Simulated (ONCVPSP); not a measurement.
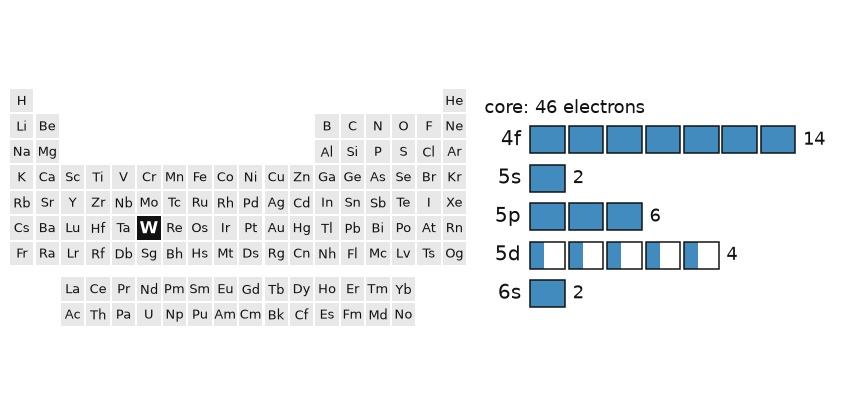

Left, the place of tungsten in the periodic table; right, the valence shells of the reference configuration: a box for each of the 2l + 1 orbitals, shaded by the share of the shell that is filled, with the electron count at the right.

# Run report: W, pseudopotential generation (part 1 of 2)

- system: tungsten (W, Z = 74), core [Kr] 4d10, reference valence 4f14 5s2 5p6 5d4 6s2, valence charge 28.
- method: ONCV potential, PBE, fully relativistic, made with ONCVPSP 4.0.1

### Input file
```
# ATOM AND REFERENCE CONFIGURATION
# atsym  z   nc   nv     iexc    psfile
  W 74.00    9    5        4      upf
#
#   n    l    f
    1    0    2.00
    2    0    2.00
    2    1    6.00
    3    0    2.00
    3    1    6.00
    3    2   10.00
    4    0    2.00
    4    1    6.00
    4    2   10.00
    4    3   14.00
    5    0    2.00
    5    1    6.00
    5    2    4.00
    6    0    2.00
#
# PSEUDOPOTENTIAL AND OPTIMIZATION
# lmax
    3
#
#   l,   rc,      ep,       ncon, nbas, qcut
    0    1.60    0.00    4    7    9.20
    1    1.85    0.00    5    8    8.70
    2    2.30    0.00    3    7    6.60
    3    1.00    0.00    3    8   15.90
#
# LOCAL POTENTIAL
# lloc, lpopt,  rc(5),   dvloc0
    4    5    0.65    6.00
#
# VANDERBILT-KLEINMAN-BYLANDER PROJECTORs
# l, nproj, debl
    0    2    2.60
    1    2    2.20
    2    2    1.90
    3    3    1.90
#
# MODEL CORE CHARGE
# icmod, fcfact, rcfact
    0    0.00    0.00
#
# LOG DERIVATIVE ANALYSIS
# epsh1, epsh2, depsh
   -4.00    5.00    0.02
#
# OUTPUT GRID
# rlmax, drl
    6.00    0.01
#
# TEST CONFIGURATIONS
# ncnf
    4
# nvcnf
#   n    l    f
    5
    4    3   14.00
    5    0    2.00
    5    1    6.00
    5    2    4.00
    6    0    1.00
#
    5
    4    3   14.00
    5    0    2.00
    5    1    6.00
    5    2    4.00
    6    0    0.00
#
    5
    4    3   14.00
    5    0    2.00
    5    1    6.00
    5    2    3.00
    6    0    0.00
#
    6
    4    3   14.00
    5    0    2.00
    5    1    6.00
    5    2    4.00
    6    0    0.00
    6    1    1.00
#
```

Hardware: 1 CPU thread, shared host.

Command:
```bash
oncvpspr.x < W.dat > W.out
```

### The program's output (extracts)
```
ONCVPSP  (Optimized Norm-Conservinng Vanderbilt PSeudopotential)
relativistic version 4.0.1

#   n    l    f        energy (Ha)
    1    0    2.00    -2.5504006D+03
    2    0    2.00    -4.3988248D+02
    2    1    6.00    -3.7088232D+02    -4.2060006D+02
    3    0    2.00    -1.0130038D+02
    3    1    6.00    -8.1972750D+01    -9.2723734D+01
    3    2   10.00    -6.5216124D+01    -6.7553724D+01
    4    0    2.00    -2.0897334D+01
    4    1    6.00    -1.4850661D+01    -1.7341911D+01
    4    2   10.00    -8.5582451D+00    -9.0171897D+00
    4    3   14.00    -1.1805206D+00    -1.2627406D+00
    5    0    2.00    -2.8991485D+00
    5    1    6.00    -1.4867542D+00    -1.8475988D+00
    5    2    4.00    -1.5439274D-01    -1.8115084D-01
    6    0    2.00    -2.1012278D-01

Reference configufation results
  iterations    29
  all-electron total energy (Ha)   -1.61658737D+04

Begin loop to  construct optimized pseudo wave functions
and semi-local pseudopoentials for all angular momenta

Calculating optimized projector #   1

 for l=   0

    Fraction of norm inside rc  0.922945
    Optimizing pswf for qcut=   9.20 a_B^-1,  ecut=  42.30 Ha
    Residual kinetic energy error=  2.26D-07 Ha

    Energy error per electron        Cutoff
         Ha          eV             Ha
         0.01000     0.27211       20.93
         0.00100     0.02721       26.58
         0.00010     0.00272       31.37
         0.00001     0.00027       35.29

Calculating optimized projector #   2

 for l=   0

    Fraction of norm inside rc  0.050058
    Optimizing pswf for qcut=   9.20 a_B^-1,  ecut=  42.30 Ha
    Residual kinetic energy error=  5.28D-08 Ha

    Energy error per electron        Cutoff
         Ha          eV             Ha
         0.01000     0.27211       16.80
         0.00100     0.02721       23.90
         0.00010     0.00272       29.59
         0.00001     0.00027       34.24

   Wellstate for l =  1  n =  7 kap= -2
     eigenvalue =   0.7132
     asymptotic potential =   1.2132
     half-point radius =  5.5675

Calculating optimized projector #   1

 for l=   1

    Fraction of norm inside rc  0.892053
    Optimizing pswf for qcut=   8.69 a_B^-1,  ecut=  37.77 Ha
    Residual kinetic energy error=  9.88D-07 Ha

    Energy error per electron        Cutoff
         Ha          eV             Ha
         0.01000     0.27211       18.40
         0.00100     0.02721       25.41
         0.00010     0.00272       30.34
         0.00001     0.00027       34.14

Calculating optimized projector #   2

 for l=   1

    Fraction of norm inside rc  0.055948
    Optimizing pswf for qcut=   8.69 a_B^-1,  ecut=  37.77 Ha
    Residual kinetic energy error=  4.11D-07 Ha

    Energy error per electron        Cutoff
         Ha          eV             Ha
         0.01000     0.27211        7.63
         0.00100     0.02721       21.85
         0.00010     0.00272       28.27
         0.00001     0.00027       32.91

   Wellstate for l =  1  n =  7 kap=  1
     eigenvalue =   0.3524

Calculating optimized projector #   1

 for l=   1

    Fraction of norm inside rc  0.934388
    Optimizing pswf for qcut=   8.69 a_B^-1,  ecut=  37.77 Ha
    Residual kinetic energy error=  8.90D-07 Ha

    Energy error per electron        Cutoff
         Ha          eV             Ha
         0.01000     0.27211       13.42
         0.00100     0.02721       24.58
         0.00010     0.00272       29.86
         0.00001     0.00027       33.88

Calculating optimized projector #   2

 for l=   1

    Fraction of norm inside rc  0.064274
    Optimizing pswf for qcut=   8.69 a_B^-1,  ecut=  37.77 Ha
    Residual kinetic energy error=  4.90D-07 Ha

    Energy error per electron        Cutoff
         Ha          eV             Ha
         0.01000     0.27211        8.23
         0.00100     0.02721       20.44
         0.00010     0.00272       27.94
         0.00001     0.00027       32.88

   Wellstate for l =  2  n =  7 kap= -3
     eigenvalue =   1.7456
     asymptotic potential =   2.2456
     half-point radius =  4.3734

Calculating optimized projector #   1

 for l=   2

    Fraction of norm inside rc  0.662614
    Optimizing pswf for qcut=   6.60 a_B^-1,  ecut=  21.80 Ha
    Residual kinetic energy error=  6.06D-08 Ha

    Energy error per electron        Cutoff
         Ha          eV             Ha
         0.01000     0.27211       10.06
         0.00100     0.02721       13.20
         0.00010     0.00272       15.92
         0.00001     0.00027       18.09

Calculating optimized projector #   2

 for l=   2

    Fraction of norm inside rc  0.159650
    Optimizing pswf for qcut=   6.60 a_B^-1,  ecut=  21.80 Ha
    Residual kinetic energy error=  3.85D-07 Ha

    Energy error per electron        Cutoff
         Ha          eV             Ha
         0.01000     0.27211       11.02
         0.00100     0.02721       14.24
         0.00010     0.00272       16.96
         0.00001     0.00027       19.07

   Wellstate for l =  2  n =  7 kap=  2
     eigenvalue =   1.7188

Calculating optimized projector #   1

 for l=   2

    Fraction of norm inside rc  0.700250
    Optimizing pswf for qcut=   6.60 a_B^-1,  ecut=  21.80 Ha
    Residual kinetic energy error=  9.65D-08 Ha

    Energy error per electron        Cutoff
         Ha          eV             Ha
         0.01000     0.27211       10.50
         0.00100     0.02721       13.61
         0.00010     0.00272       16.27
         0.00001     0.00027       18.35

Calculating optimized projector #   2

 for l=   2

    Fraction of norm inside rc  0.164650
    Optimizing pswf for qcut=   6.60 a_B^-1,  ecut=  21.80 Ha
    Residual kinetic energy error=  6.15D-07 Ha

    Energy error per electron        Cutoff
         Ha          eV             Ha
         0.01000     0.27211       11.35
         0.00100     0.02721       14.64
         0.00010     0.00272       17.34
         0.00001     0.00027       19.40

   Wellstate for l =  3  n =  5 kap= -4
     eigenvalue =   0.7195
     asymptotic potential =   1.2195
     half-point radius =  4.5359

   Wellstate for l =  3  n =  6 kap= -4
     eigenvalue =   2.6195
     asymptotic potential =   3.1195
     half-point radius =  3.1443

Calculating optimized projector #   1

 for l=   3

    Fraction of norm inside rc  0.895626
    Optimizing pswf for qcut=  15.92 a_B^-1,  ecut= 126.66 Ha
    Residual kinetic energy error=  8.58D-05 Ha

    Energy error per electron        Cutoff
         Ha          eV             Ha
         0.01000     0.27211      103.19
         0.00100     0.02721      114.74
         0.00010     0.00272      126.41
         0.00001     0.00027      396.96

Calculating optimized projector #   2

 for l=   3

    Fraction of norm inside rc  0.010810
    Optimizing pswf for qcut=  15.92 a_B^-1,  ecut= 126.66 Ha
    Residual kinetic energy error=  5.63D-06 Ha

    Energy error per electron        Cutoff
         Ha          eV             Ha
         0.01000     0.27211       78.82
         0.00100     0.02721       98.46
         0.00010     0.00272      112.70
         0.00001     0.00027      124.03

Calculating optimized projector #   3

 for l=   3

    Fraction of norm inside rc  0.038180
    Optimizing pswf for qcut=  15.92 a_B^-1,  ecut= 126.66 Ha
    Residual kinetic energy error=  6.52D-05 Ha

    Energy error per electron        Cutoff
         Ha          eV             Ha
         0.01000     0.27211       95.86
         0.00100     0.02721      112.20
         0.00010     0.00272      124.55
         0.00001     0.00027      180.33

   Wellstate for l =  3  n =  5 kap=  3
     eigenvalue =   0.6373

   Wellstate for l =  3  n =  6 kap=  3
     eigenvalue =   2.6180

Calculating optimized projector #   1

 for l=   3

    Fraction of norm inside rc  0.902051
    Optimizing pswf for qcut=  15.92 a_B^-1,  ecut= 126.66 Ha
    Residual kinetic energy error=  8.96D-05 Ha

    Energy error per electron        Cutoff
         Ha          eV             Ha
         0.01000     0.27211      103.43
         0.00100     0.02721      114.92
         0.00010     0.00272      126.66
         0.00001     0.00027      400.19

Calculating optimized projector #   2

 for l=   3

    Fraction of norm inside rc  0.010229
    Optimizing pswf for qcut=  15.92 a_B^-1,  ecut= 126.66 Ha
    Residual kinetic energy error=  5.91D-06 Ha

    Energy error per electron        Cutoff
         Ha          eV             Ha
         0.01000     0.27211       78.85
         0.00100     0.02721       98.56
         0.00010     0.00272      112.83
         0.00001     0.00027      124.26

Calculating optimized projector #   3

 for l=   3

    Fraction of norm inside rc  0.038183
    Optimizing pswf for qcut=  15.92 a_B^-1,  ecut= 126.66 Ha
    Residual kinetic energy error=  6.92D-05 Ha

    Energy error per electron        Cutoff
         Ha          eV             Ha
         0.01000     0.27211       96.19
         0.00100     0.02721      112.50
         0.00010     0.00272      124.85
         0.00001     0.00027      192.99

Construct Vanderbilt / Kleinmman-Bylander projectors

B matrix Hermiticity error, ll=  0  kap= -1
   1   2    3.6111D-04

  Orthonormal projector coefficients  2.4608E+01  2.7154E+00

B matrix Hermiticity error, ll=  1  kap= -2
   1   2   -2.2817D-04

  Orthonormal projector coefficients  2.0781E+01  1.5057E+00

B matrix Hermiticity error, ll=  1  kap=  1
   1   2   -2.8260D-04

  Orthonormal projector coefficients  2.1526E+01  1.5783E+00

B matrix Hermiticity error, ll=  2  kap= -3
   1   2   -1.5368D-04

  Orthonormal projector coefficients  1.5502E+01  1.4664E+00

B matrix Hermiticity error, ll=  2  kap=  2
   1   2   -1.6184D-04

  Orthonormal projector coefficients  2.6251E+01  2.4649E+00

B matrix Hermiticity error, ll=  3  kap= -4
   1   2    2.5921D-04
   1   3   -9.1748D-04
   2   3    6.4675D-05

  Orthonormal projector coefficients -5.5217E+01 -1.6333E+01 -6.4171E+00

B matrix Hermiticity error, ll=  3  kap=  3
   1   2    2.6699D-04
   1   3   -9.3963D-04
   2   3    6.3190D-05

  Orthonormal projector coefficients -5.2685E+01 -1.6478E+01 -6.4799E+00

 Orthonormal scalar projector coefficients, l =  1
  2.0981E+01  1.5564E+00  2.0782E-02  2.6481E-04

 Orthonormal spin-orbit projector coefficients, l =  1
 -1.6910E+00  1.1046E+00  4.9233E-02 -7.8170E-03

 Orthonormal scalar projector coefficients, l =  2
  1.9624E+01  2.0334E+00  1.0094E-02  1.5963E-05

 Orthonormal spin-orbit projector coefficients, l =  2
 -4.7829E+00  6.9492E-02  1.5019E-02 -5.7245E-04

 Orthonormal scalar projector coefficients, l =  3
 -5.4128E+01 -1.6396E+01 -6.4446E+00 -2.9479E-03 -1.4343E-05 -1.7898E-06

 Orthonormal spin-orbit projector coefficients, l =  3
 -8.0999E-01  6.9155E-02  5.0371E-02  2.7687E-02 -1.2822E-03 -1.6003E-04

Pseudoatom total energy -354.746107

Diagnostic tests using Vanderbilt-Kleinman-Bylander pseudopotentials
  relativistic with J = L +/- 1/2 projectors

   l  kap   rcore       rmatch      e in        delta e    norm test   slope test

   0  -1   1.6030992   1.6517728  -2.8991485   0.0000031   1.0002129   1.0002092
   0  -1   1.6030992   1.6517728  -0.2101228   0.0000057   1.0000546   1.0000444

   1  -2   1.8505973   1.9067855  -1.4867542   0.0000067   1.0001799   1.0001929
   1   1   1.8505973   1.9067855  -1.8475988  -0.0000140   1.0000779   1.0000680
   1  -2   1.8505973   1.9067855   0.7132458   0.0000297   1.0002598   1.0002598
   1   1   1.8505973   1.9067855   0.6745924   0.0000391   1.0001726   1.0001726

   2  -3   2.3090706   2.3791790  -0.1543927  -0.0000035   1.0000446   1.0000485
   2   2   2.3090706   2.3791790  -0.1811508  -0.0000026   1.0000502   1.0000312
   2  -3   2.3090706   2.3791790   1.7456073   0.0000260   1.0001981   1.0001981
   2   2   2.3090706   2.3791790   1.7304609   0.0000259   1.0001958   1.0001958

   3  -4   1.0053514   1.0358761  -1.1805206  -0.0002656   1.0003859   1.0003991
   3   3   1.0053514   1.0358761  -1.2627406  -0.0002040   1.0004460   1.0003148
   3  -4   1.0053514   1.0358761   0.7194794   0.0000374   1.0008197   1.0008197
   3   3   1.0053514   1.0358761   0.7179714   0.0000529   1.0008275   1.0008275
   3  -4   1.0053514   1.0358761   2.6194794  -0.0000433   1.0008712   1.0008712
   3   3   1.0053514   1.0358761   2.6138360   0.0000035   1.0008563   1.0008563

Diagnostic tests using Vanderbilt-Kleinman-Bylander pseudopotentials
  relativistic with scalar and spin-orbit non-local projectors

   l  kap   rcore       rmatch      e in        delta e    norm test   slope test

   0  -1   1.6030992   1.6517728  -2.8991485   0.0000031   1.0002129   1.0002092
   0  -1   1.6030992   1.6517728  -0.2101228   0.0000057   1.0000546   1.0000444

   1  -2   1.8505973   1.9067855  -1.4867542  -0.0012926   1.0005805   0.9999065
   1   1   1.8505973   1.9067855  -1.8475988  -0.0012636   1.0002779   0.9997803
   1  -2   1.8505973   1.9067855   0.7132458  -0.0005253   0.9999499   0.9999499
   1   1   1.8505973   1.9067855   0.6745924  -0.0000740   1.0000394   1.0000394

   2  -3   2.3090706   2.3791790  -0.1543927  -0.0027238   1.0012963   0.9895653
   2   2   2.3090706   2.3791790  -0.1811508  -0.0031353   1.0016355   0.9904272
   2  -3   2.3090706   2.3791790   1.7456073  -0.0019237   0.9988321   0.9988321
   2   2   2.3090706   2.3791790   1.7304609  -0.0016994   0.9990408   0.9990408

   3  -4   1.0053514   1.0358761  -1.1805206  -0.0002078   1.0003940   1.0004253
   3   3   1.0053514   1.0358761  -1.2627406  -0.0002301   1.0004384   1.0002995
   3  -4   1.0053514   1.0358761   0.7194794   0.0000497   1.0008286   1.0008286
   3   3   1.0053514   1.0358761   0.7179714   0.0000558   1.0008251   1.0008251
   3  -4   1.0053514   1.0358761   2.6194794  -0.0000382   1.0008679   1.0008679
   3   3   1.0053514   1.0358761   2.6138360  -0.0000033   1.0008618   1.0008618

Ghost test for J = L + 1/2

 Testing for bound ghosts
   n   l    E NL Schr. Eq   E Basis Diag.   E Cutoff

       0                      -25.622923     73.98  WARNING - GHOST(-)
   1   0       -2.899145       -2.899106     73.98
   2   0       -0.210117       -0.139422     73.98

       1                       -3.274679     88.92  WARNING - GHOST(-)
   2   1       -1.486747       -1.486729     88.92

   3   2       -0.154396       -0.153070     48.44

   4   3       -1.180786       -1.180028    489.15

 Testing for highly-localized positive-energy ghosts
       l    <radius>/rc     E Basis Diag.   E Cutoff

       2        0.604095       11.202651     48.44  WARNING - GHOST(+)

Ghost test for J = L - 1/2

 Testing for bound ghosts
   n   l    E NL Schr. Eq   E Basis Diag.   E Cutoff

       0                      -25.622923     73.98  WARNING - GHOST(-)
   1   0       -2.899145       -2.899106     73.98
   2   0       -0.210117       -0.139422     73.98

   2   1       -1.847613       -1.847592     88.92

   3   2       -0.181153       -0.180235     48.44

   4   3       -1.262945       -1.262278    489.15

 Testing for highly-localized positive-energy ghosts
       l    <radius>/rc     E Basis Diag.   E Cutoff

       1        0.176670       -0.922683     88.92  WARNING - GHOST(+)

Test configuration 0

   n   l kap    f        eae           eps        diff
   1   0  -1  2.0000-2550.40058595
   2   0  -1  2.0000 -439.88247701
   2   1  -2  4.0000 -370.88232281
   2   1   1  2.0000 -420.60005614
   3   0  -1  2.0000 -101.30038078
   3   1  -2  4.0000  -81.97274974
   3   1   1  2.0000  -92.72373448
   3   2  -3  6.0000  -65.21612375
   3   2   2  4.0000  -67.55372411
   4   0  -1  2.0000  -20.89733444
   4   1  -2  4.0000  -14.85066119
   4   1   1  2.0000  -17.34191142
   4   2  -3  6.0000   -8.55824513
   4   2   2  4.0000   -9.01718974
   4   3  -4  8.0000   -1.18052063   -1.18078623   -2.66E-04
   4   3   3  6.0000   -1.26274063   -1.26294464   -2.04E-04
   5   0  -1  2.0000   -2.89914848   -2.89914536    3.12E-06
   5   1  -2  4.0000   -1.48675416   -1.48674747    6.69E-06
   5   1   1  2.0000   -1.84759881   -1.84761283   -1.40E-05
   5   2  -3  2.4000   -0.15439274   -0.15439624   -3.50E-06
   5   2   2  1.6000   -0.18115084   -0.18115340   -2.56E-06
   6   0  -1  2.0000   -0.21012278   -0.21011705    5.74E-06

    Total energies and differences
      AE_ref= -1.61658737E+04  AE_tst= -1.61658737E+04  dif=  0.00E+00
      PS_ref= -3.54746107E+02  PS_tst= -3.54746107E+02  dif=  1.62E-11
      PSP excitation error= -1.62E-11

Test configuration 1

   n   l kap    f        eae           eps        diff
   1   0  -1  2.0000-2550.67762703
   2   0  -1  2.0000 -440.15724670
   2   1  -2  4.0000 -371.15712075
   2   1   1  2.0000 -420.87500684
   3   0  -1  2.0000 -101.57528561
   3   1  -2  4.0000  -82.24765849
   3   1   1  2.0000  -92.99864163
   3   2  -3  6.0000  -65.49089778
   3   2   2  4.0000  -67.82848913
   4   0  -1  2.0000  -21.17232265
   4   1  -2  4.0000  -15.12559155
   4   1   1  2.0000  -17.61687971
   4   2  -3  6.0000   -8.83304822
   4   2   2  4.0000   -9.29201404
   4   3  -4  8.0000   -1.45525890   -1.45676558   -1.51E-03
   4   3   3  6.0000   -1.53748002   -1.53894761   -1.47E-03
   5   0  -1  2.0000   -3.17411888   -3.17442100   -3.02E-04
   5   1  -2  4.0000   -1.76271931   -1.76278043   -6.11E-05
   5   1   1  2.0000   -2.12315492   -2.12338564   -2.31E-04
   5   2  -3  2.4000   -0.41968470   -0.41966661    1.81E-05
   5   2   2  1.6000   -0.44827350   -0.44827529   -1.80E-06
   6   0  -1  1.0000   -0.44765479   -0.44767706   -2.23E-05

    Total energies and differences
      AE_ref= -1.61658737E+04  AE_tst= -1.61655470E+04  dif=  3.27E-01
      PS_ref= -3.54746107E+02  PS_tst= -3.54419439E+02  dif=  3.27E-01
      PSP excitation error= -6.37E-06

Test configuration 2

   n   l kap    f        eae           eps        diff
   1   0  -1  2.0000-2550.99707219
   2   0  -1  2.0000 -440.47364408
   2   1  -2  4.0000 -371.47356378
   2   1   1  2.0000 -421.19166685
   3   0  -1  2.0000 -101.89147804
   3   1  -2  4.0000  -82.56385175
   3   1   1  2.0000  -93.31485720
   3   2  -3  6.0000  -65.80696881
   3   2   2  4.0000  -68.14455916
   4   0  -1  2.0000  -21.48856836
   4   1  -2  4.0000  -15.44177829
   4   1   1  2.0000  -17.93310366
   4   2  -3  6.0000   -9.14907694
   4   2   2  4.0000   -9.60806803
   4   3  -4  8.0000   -1.77104368   -1.77407378   -3.03E-03
   4   3   3  6.0000   -1.85328132   -1.85630018   -3.02E-03
   5   0  -1  2.0000   -3.48946696   -3.49015667   -6.90E-04
   5   1  -2  4.0000   -2.07769928   -2.07786591   -1.67E-04
   5   1   1  2.0000   -2.43845931   -2.43897472   -5.15E-04
   5   2  -3  2.4000   -0.71814821   -0.71811463    3.36E-05
   5   2   2  1.6000   -0.74884980   -0.74885661   -6.81E-06
   6   0  -1  0.0000   -0.70845791   -0.70845791    0.00E+00
```

(Continued in part 2.) Outcome of the run: generated, with a ghost state.

Timing: the ONCVPSP run behind this took 12 s (wall time) on one thread (processor not recorded).
